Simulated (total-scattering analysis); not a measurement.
# Pair distribution function of amorphous CdTe

The sample is amorphous CdTe at 300 K, 600 atoms in a periodic box. The method: classical molecular dynamics, Stillinger-Weber Cd-Te potential (Wang, Stroud and Markworth, Phys. Rev. B 40, 3129 (1989)). The density is 5.52 g/cm³. All curves are averages over 8.4 ps. How it was made: 600 atoms placed at random at 5.6 g/cm³, melted at 2500 K for 8 ps, cooled at 50 K/ps. So fast a quench leaves no time for crystals.

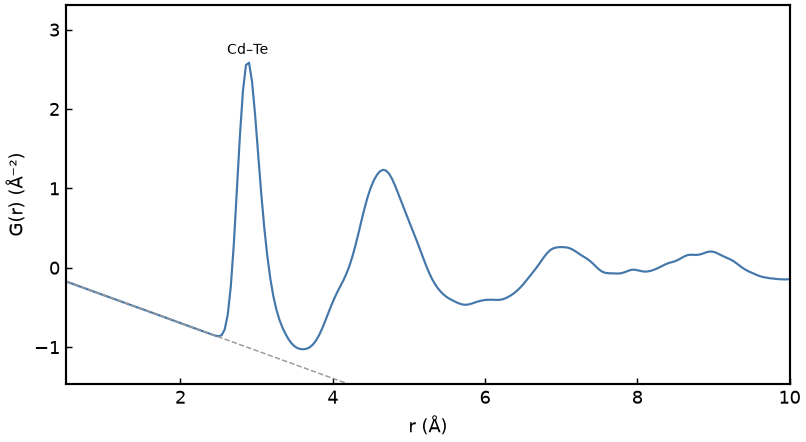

Here the peak at 2.88 Å comes mainly from Cd–Te pairs. Each Cd has 3.4 Te neighbours up to 3.60 Å, the first minimum of that pair's own function. The dashed line is −4πρ₀r, with 0.0277 atoms per Å³; G(r) runs along it at small r, where there are no pairs. The curve includes the broadening of a measurement up to Q = 30 Å⁻¹ with a Lorch window. It is the one for X-rays.

Values given without a source come from calculations.

Cost of the run (LAMMPS, dynamics of 76120 steps in all, CdTe, 600 atoms): 1.9 min of wall time on 1 thread of Arm Neoverse V1, shared host.
